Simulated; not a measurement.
# Molecular dynamics, with input and output: H21O10F (part 2 of 2)

Continued. System: H21O10F (disordered cell, 32 atoms in the cell). Method: DFT PBE-D3(BJ), scalar-relativistic, plane waves, PAW, no spin polarisation; cutoff 420 eV, 1×1×1 k-mesh, Fermi–Dirac smearing of 0.05 eV. It belongs to a series of runs on one base structure; here: dynamics from the last frame of the run before.

### Log, continued
```
md step    57: t =    28.50 fs  T =   296.7 K  F+E_penalty+E_count = -6820.94946474 eV  E_kin = 1.227291 eV  (6 SCF iters)
md step    58: t =    29.00 fs  T =   313.6 K  F+E_penalty+E_count = -6820.99249528 eV  E_kin = 1.297168 eV  (6 SCF iters)
md step    59: t =    29.50 fs  T =   329.3 K  F+E_penalty+E_count = -6821.04254448 eV  E_kin = 1.362235 eV  (6 SCF iters)
md step    60: t =    30.00 fs  T =   335.6 K  F+E_penalty+E_count = -6821.09274291 eV  E_kin = 1.388336 eV  (8 SCF iters)
md step    61: t =    30.50 fs  T =   341.5 K  F+E_penalty+E_count = -6821.13510269 eV  E_kin = 1.412593 eV  (6 SCF iters)
md step    62: t =    31.00 fs  T =   345.9 K  F+E_penalty+E_count = -6821.15697973 eV  E_kin = 1.430718 eV  (6 SCF iters)
md step    63: t =    31.50 fs  T =   351.3 K  F+E_penalty+E_count = -6821.14249320 eV  E_kin = 1.453215 eV  (6 SCF iters)
md step    64: t =    32.00 fs  T =   337.1 K  F+E_penalty+E_count = -6821.08842442 eV  E_kin = 1.394234 eV  (6 SCF iters)
md step    65: t =    32.50 fs  T =   307.6 K  F+E_penalty+E_count = -6821.01965665 eV  E_kin = 1.272291 eV  (6 SCF iters)
md step    66: t =    33.00 fs  T =   301.9 K  F+E_penalty+E_count = -6820.98043337 eV  E_kin = 1.248854 eV  (6 SCF iters)
md step    67: t =    33.50 fs  T =   304.0 K  F+E_penalty+E_count = -6821.00616899 eV  E_kin = 1.257585 eV  (6 SCF iters)
md step    68: t =    34.00 fs  T =   334.0 K  F+E_penalty+E_count = -6821.09727189 eV  E_kin = 1.381651 eV  (6 SCF iters)
md step    69: t =    34.50 fs  T =   380.9 K  F+E_penalty+E_count = -6821.20539500 eV  E_kin = 1.575485 eV  (6 SCF iters)
md step    70: t =    35.00 fs  T =   403.8 K  F+E_penalty+E_count = -6821.28935826 eV  E_kin = 1.670159 eV  (8 SCF iters)
md step    71: t =    35.50 fs  T =   418.0 K  F+E_penalty+E_count = -6821.33390040 eV  E_kin = 1.728788 eV  (6 SCF iters)
md step    72: t =    36.00 fs  T =   410.0 K  F+E_penalty+E_count = -6821.33120325 eV  E_kin = 1.695916 eV  (6 SCF iters)
md step    73: t =    36.50 fs  T =   406.0 K  F+E_penalty+E_count = -6821.28207518 eV  E_kin = 1.679454 eV  (6 SCF iters)
md step    74: t =    37.00 fs  T =   380.4 K  F+E_penalty+E_count = -6821.19498595 eV  E_kin = 1.573442 eV  (6 SCF iters)
md step    75: t =    37.50 fs  T =   360.2 K  F+E_penalty+E_count = -6821.09415944 eV  E_kin = 1.490102 eV  (6 SCF iters)
md step    76: t =    38.00 fs  T =   334.7 K  F+E_penalty+E_count = -6821.00747796 eV  E_kin = 1.384415 eV  (6 SCF iters)
md step    77: t =    38.50 fs  T =   325.0 K  F+E_penalty+E_count = -6820.95577472 eV  E_kin = 1.344255 eV  (6 SCF iters)
automatic band count: iteration 1 solves 51 bands in place of 76: the levels show a gap, and the empty bands left out lie too high to hold charge; the band table lists the bands solved (type scf.n_extra_bands for more)
preconditioner: auto → Resta (q_TF=auto, 2.184 Å⁻¹)  ε∞=2.7  [insulator: Δε(μ)=4.161 eV  Ē_g=14.620 eV  σ=0.050 eV  W_gap=1.00  n_scr
[...]
md step   400: t =   200.00 fs  T =   414.5 K  F+E_penalty+E_count = -6821.07225617 eV  E_kin = 1.714347 eV  (8 SCF iters)
```

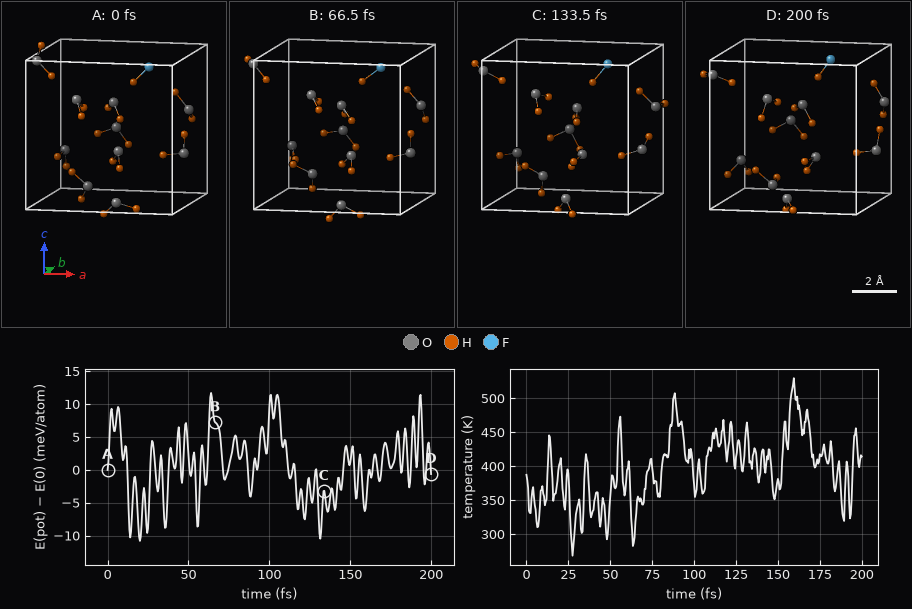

Figure 1. Frames of the molecular dynamics (ball-and-stick, simulation cell, seen slightly off an axis) above the curves, on which the letters mark them. The trajectory kept here has 401 frames over 200 fs. The temperature starts at 388 K, ranges from 268 to 530 K and averages 417 K over the second half. The potential energy ends 0.6 meV/atom below its first value. With the common drift removed, the root-mean-square displacement is 0.83 Å, and H26 has moved furthest (1.72 Å).

```
SCF converged after 8 iterations
Free energy (F): -6821.072256 eV
Harris-Foulkes:  -6821.072256 eV  (|F-HF|=7.80e-10)
Internal energy: -6821.072256 eV  (E = F + TS)
E sigma→0 (E₀):  -6821.072256 eV
Fermi energy:    -0.538925 eV
--- Per-component energies (eV) ---
  E_band       = -879.015310
  E_kinetic    = 2245.595493
  E_local      = -7132.957486  (includes V_loc(G=0)·N_el)
  E_nonlocal   = 591.663193
  E_hartree    = 2567.762788
  E_xc         = -996.699091
  E_vxc        = -1273.982340  (∫ρ·V_xc dr)
  E_paw        = -1799.128975  (= ΣΔE_a)
  E_vpaw       = -444.859713  (= ΣTr[D̂ρ^β])
  E_aug_tail   = 0.001778  (compensation charges beyond the density's cutoff)
  E_ewald      = -2296.289179
  E_disp       = -1.020778  (pairwise vdW)
  E_smearing   = -0.000000  (= −TS)
  E_closure    = 0.000000  (closes the sum)
  Σ components = -6821.072256   (vs F -6821.072256, Δ=0.00e0)
--- Forces (eV/Å), atoms counted from 1 ---
  atom   1  O     -0.27881180    -0.78385069    -0.52965858
  atom   2  H     -0.18370507     0.05446471     0.05786905
  atom   3  H      0.56626735     0.55344115     0.94181938
  atom   4  O      1.54467146    -1.35219048     1.84942985
  atom   5  H     -1.58299925     1.44996805    -2.06367554
  atom   6  H      0.41765454    -0.08916645     0.34197332
  atom   7  O     -0.61272728    -0.89873636    -0.03062595
  atom   8  H      0.12971328     0.61607440    -0.30102486
  atom   9  H      0.56642553     0.71509317     0.95610426
  atom  10  O     -1.52634911    -1.15750551     1.32361783
  atom  11  H      0.10856069     1.22687695    -0.19846314
  atom  12  H      1.19588681     0.14013277    -1.18609614
  atom  13  O      0.11171026     0.77266634    -0.41372012
  atom  14  H     -0.30655387    -0.22575138     0.29912489
  atom  15  H      0.40395171    -0.55148055     0.15735876
  atom  16  O     -0.00825149    -1.55258887     2.49715138
  atom  17  H      0.59190246     0.03791670    -1.46513050
  atom  18  H     -0.77347067     1.34631344    -1.05866877
  atom  19  O      0.28216494     0.09076272     0.96355116
  atom  20  H      0.06079175     0.02632426    -0.87923825
  atom  21  H     -0.36451836     0.01707411    -0.30269971
  atom  22  O      0.28175759    -0.23824649    -0.28353406
  atom  23  H     -0.33803776    -0.12247713     0.48708331
  atom  24  H     -0.07879468     0.08959469    -0.07514251
  atom  25  O     -0.13948424    -0.09683085     1.84188430
  atom  26  H     -0.07175092     0.16812795    -0.54526128
  atom  27  H     -0.23098437     0.17236266    -1.06023252
  atom  28  O     -1.54191497    -0.29853238    -0.67592141
  atom  29  H      0.78977988     0.13413976    -0.82813851
  atom  30  H      0.61207464    -0.24155149     0.39486992
  atom  31  F      0.44647358    -0.15205250     0.36513968
  atom  32  H     -0.07142895     0.14965729    -0.57972577
  max |Σ_I F_I| component: 3.00e-5 eV/Å
--- MD trajectory: 400 steps, t = 0.0 → 200.0 fs ---
  final state: T = 414.5 K   F+E_penalty+E_count = -6821.07225617 eV   E_kin = 1.714347 eV
```

### Trajectory as extended XYZ (Å, eV, eV/Å), 3 of the 401 frames kept, from step=0 to step=400
```
32
Lattice="6.9382 0.0000 0.0000 0.0000 6.9382 0.0000 0.0000 0.0000 6.9382" Properties=species:S:1:pos:R:3:forces:R:3 step=0 time_fs=0.0 energy=-6821.05230 temperature=387.5
O     0.2902   -0.3519    1.8437    0.2846  -1.4797   1.4050
H     0.2475    0.1212    1.0148    0.0569   0.8470  -1.4277
H     0.1624   -1.3100    1.6650   -0.2315   0.4950  -0.1619
O     3.8084    2.4185    2.4969    0.2963   0.6201  -0.1744
H     3.3809    3.1056    1.9275    0.0439  -0.1461  -0.0153
H     4.0284    1.7594    1.8028   -0.0200  -0.6940  -0.2747
O     2.1554    1.0552    5.0392    0.6883   0.3048  -0.7784
H     2.2992    1.8965    4.5543   -0.0512   0.0057   0.3793
H     2.5374    0.4184    4.3740   -0.3390  -0.1374   0.3337
O     2.1332    3.3892    0.6825   -1.3192   1.3779  -1.2627
H     1.6869    3.9724   -0.0174    1.2824  -0.8647   0.9456
H     1.3924    3.3487    1.3206   -0.1378  -0.1583   0.5472
O     0.1809    1.4589    6.7261   -1.5400  -0.2124   0.9863
H     0.2067    2.2261    7.3342    0.3497  -0.3402  -0.7091
H     0.8746    1.4749    6.0407    0.4393   0.0014  -0.0758
O     6.4231    5.4593    4.0909   -0.5863  -1.5574   2.1204
H     5.7774    5.4609    4.8789    0.8794   0.1547  -1.1972
H     6.3873    6.2398    3.5514   -0.3026   1.1007  -0.4478
O     6.6897    3.3744    2.3650   -0.6011  -0.7518  -0.3780
H     6.5739    3.9198    3.1687    0.1852   0.7127   0.3012
H     5.8059    2.9205    2.3262    0.5330   0.3108  -0.1474
O     3.2451    3.8435    4.5504   -0.4483  -1.2353   1.3945
H     3.6849    3.3044    3.8657    0.1160  -0.1175  -0.6636
H     2.8089    4.6008    4.1846   -0.4032   1.1803  -1.3406
O     4.1232    0.6725    7.3006    0.2089  -0.4181   1.5660
H     5.0330    0.8731    7.0260   -0.0660   0.1652  -0.6529
H     3.4502    1.0291    6.7100   -0.0215   0.2918  -0.8464
O     2.8369    6.1011    3.0561    0.2412   0.5118  -1.0636
H     3.3467    6.3708    2.2367   -0.1641  -0.3580   0.9408
H     1.9227    6.2286    2.7141   -0.3351   0.1389  -0.0306
F     4.7348    4.6314    6.1342    0.9780   0.6446   0.7076
H     4.0682    4.3292    5.4486   -0.0160  -0.3925   0.0203
32
Lattice="6.9382 0.0000 0.0000 0.0000 6.9382 0.0000 0.0000 0.0000 6.9382" Properties=species:S:1:pos:R:3:forces:R:3 step=200 time_fs=100.0 energy=-6820.75004 temperature=373.3
O     0.1675   -0.5492    1.8321    0.0888  -1.0012   0.4167
H     0.0684   -0.1929    0.9447   -0.2082   0.8976  -0.8721
H    -0.2843   -1.4137    1.7573    0.2059  -0.0404   0.0723
O     4.0282    2.4502    2.1448    0.4019  -0.2251  -0.5474
H     3.3707    2.8817    1.5080    0.0435  -0.0807   0.9323
H     4.2124    1.6354    1.6332    0.2725  -0.4440   0.2785
O     2.3391    1.1797    5.2320    0.3232  -0.0653  -0.8486
H     2.5117    2.1497    5.3333   -0.0602  -0.8161  -0.7823
H     2.4850    0.8685    4.2707   -0.1699   0.8758   1.5496
O     2.0887    3.4532    1.1079   -0.4180   0.6345  -0.9315
H     2.0726    4.0471    0.3494   -0.1011   0.2419  -0.2370
H     1.1592    3.3417    1.4079   -0.4633  -0.2292   0.3863
O    -0.3436    0.8832    6.2248    1.7211   0.5325  -0.0219
H    -0.5417    1.8416    6.2750   -0.2683  -0.4307   0.1636
H     0.6541    0.9251    6.0401   -1.2306  -0.2228  -0.2361
O     6.8656    5.2129    4.2137    1.5252  -1.8309   0.8185
H     6.2072    5.0422    4.8876   -0.6493  -0.4623   1.2805
H     6.4298    5.8656    3.7288   -0.7841   2.2915  -1.6343
O     6.6029    3.1705    2.3288    0.7958  -0.3667  -1.3434
H     6.6475    3.6195    3.1571    0.6478   1.1820   1.6511
H     5.6509    3.0316    2.2366   -0.9733  -0.5784  -0.6218
O     3.3988    4.1673    4.1749    0.8628  -2.4117  -0.1358
H     3.8393    3.5299    3.5334   -0.7578   0.0148   0.3107
H     3.2698    5.0105    3.6154   -0.5542   0.5172   0.2845
O     4.0076    0.1406    7.2542   -1.4759   1.2366   0.2054
H     4.5130   -0.5952    6.9393    0.8160  -0.9601  -0.8079
H     3.4583    0.4591    6.4693    0.4862  -0.4302   0.6851
O     2.8333    6.1089    2.8677   -2.2119  -0.0346  -0.1869
H     3.3908    5.9956    2.1086    1.0076   0.6103  -1.4107
H     1.9267    5.8620    2.4444    0.8760   0.8164   0.9145
F     4.8808    4.5536    5.9030    0.3083  -0.3116   0.6209
H     4.1924    4.2025    5.1125   -0.0565   1.0911   0.0472
32
Lattice="6.9382 0.0000 0.0000 0.0000 6.9382 0.0000 0.0000 0.0000 6.9382" Properties=species:S:1:pos:R:3:forces:R:3 step=400 time_fs=200.0 energy=-6821.07226 temperature=414.5
O    -0.1648   -0.7547    1.1013   -0.2788  -0.7839  -0.5297
H     0.0152   -0.0228    0.4573   -0.1837   0.0545   0.0579
H    -0.6465   -1.3886    0.5024    0.5663   0.5534   0.9418
O     4.2625    2.4583    1.9292    1.5447  -1.3522   1.8494
H     3.7587    2.8036    1.2237   -1.5830   1.4500  -2.0637
H     3.9553    1.5319    1.8429    0.4177  -0.0892   0.3420
O     2.2473    1.2789    4.7374   -0.6127  -0.8987  -0.0306
H     2.5264    2.1602    4.4716    0.1297   0.6161  -0.3010
H     2.1090    0.6745    3.9238    0.5664   0.7151   0.9561
O     2.0692    3.0638    0.4766   -1.5263  -1.1575   1.3236
H     2.0532    3.9922    0.6884    0.1086   1.2269  -0.1985
H     1.3413    2.7576    1.1745    1.1959   0.1401  -1.1861
O    -0.2242    0.7946    5.8432    0.1117   0.7727  -0.4137
H    -0.8307    1.5470    5.7388   -0.3066  -0.2258   0.2991
H     0.6011    1.1917    5.4479    0.4040  -0.5515   0.1574
O     7.0020    4.5696    4.2866   -0.0083  -1.5526   2.4972
H     6.4577    4.7796    5.1019    0.5919   0.0379  -1.4651
H     6.8045    5.1752    3.6022   -0.7735   1.3463  -1.0587
O     7.1747    2.2448    2.3634    0.2822   0.0908   0.9636
H     7.2755    2.5436    3.3055    0.0608   0.0263  -0.8792
H     6.2161    2.3269    2.2120   -0.3645   0.0171  -0.3027
O     3.2854    3.9396    4.1214    0.2818  -0.2382  -0.2835
H     3.8040    3.6519    3.3164   -0.3380  -0.1225   0.4871
H     2.7190    4.6971    3.8464   -0.0788   0.0896  -0.0751
O     3.5220   -0.1441    7.2769   -0.1395  -0.0968   1.8419
H     3.9838   -0.8911    6.8609   -0.0718   0.1681  -0.5453
H     3.3015    0.5572    6.6674   -0.2310   0.1724  -1.0602
O     2.1615    6.3154    3.0199   -1.5419  -0.2985  -0.6759
H     2.7446    6.4586    2.2663    0.7898   0.1341  -0.8281
H     1.2800    6.3574    2.5310    0.6121  -0.2416   0.3949
F     4.4672    4.5449    6.1757    0.4465  -0.1521   0.3651
H     3.9504    4.2155    5.3841   -0.0714   0.1497  -0.5797
```

### Key numbers

- outcome: finished
- mean temperature over the second half: 417 K
- trajectory: 400 steps, 200 fs
- ensemble: nvt_langevin
- temperature in the input: 400.0 K
- time step: 0.5 fs
- electrons treated: 88
- potential energy (free energy of the electrons) (last step): −6821.0723 eV
- Fermi energy (last step): −0.539 eV
- largest force (length of the vector) (last step): 2.978 eV/Å
- hardware: 1 thread of Intel Xeon (Sapphire Rapids), 16 GiB of memory available, shared host
- wall time: 8.2 min
- peak memory: 0.47 GiB

The input asks for low accuracy. The k-point mesh may be coarse for a cell of this size, so the results may not be converged. So short a trajectory is not equilibrated. The logged temperature at the start can lie below the typed one, since it is counted over all degrees of freedom.
